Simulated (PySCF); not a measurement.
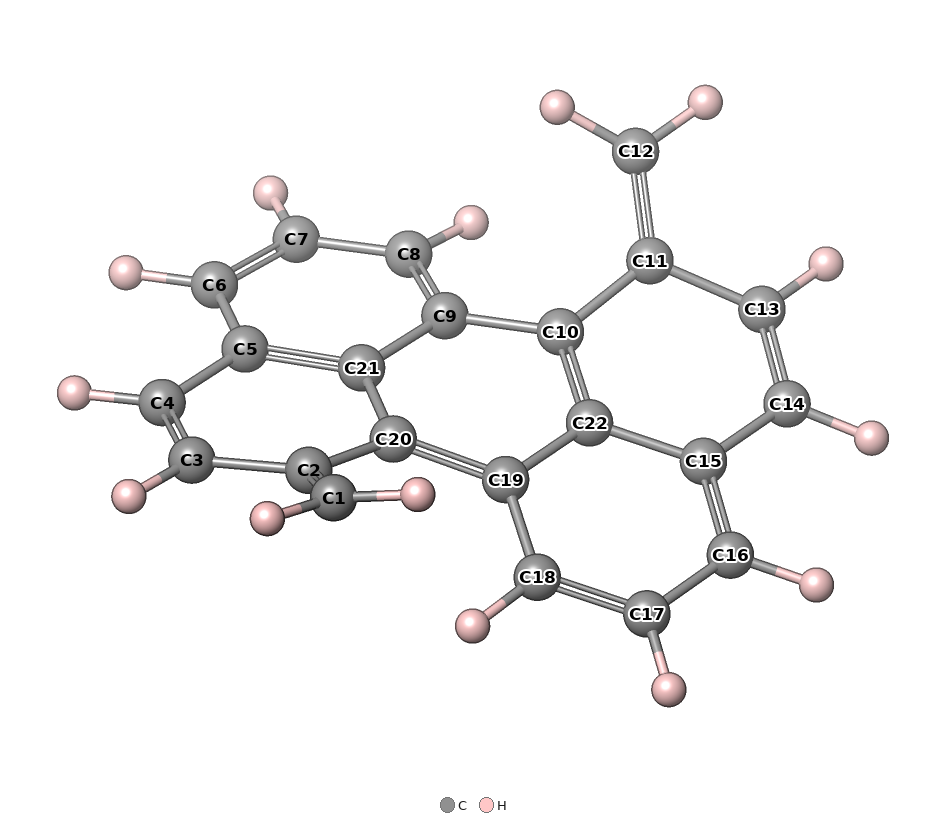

Distant atoms are faded towards the background colour. The computed structure is the end point of a GFN2-xTB optimisation. No frequency run is at hand to confirm it as a minimum.

**What is the conformation of the ring C5–C6–C7–C8–C9–C21?**

It is planar. The Cremer–Pople amplitude Q is 0.04 Å.

**Give the torsion angles round the ring, beginning with the bond from its second to its third atom.**

−2°, 0°, 3°, −5°, 3°, 1°.

Time and hardware: the PBE0-D3(BJ)/def2-SVP geometry optimisation behind this (36 atoms in its input) took 2.3 min on 4 threads of Intel Xeon Platinum 8488C, with a peak memory of 3.2 GiB. The host was shared with other jobs.
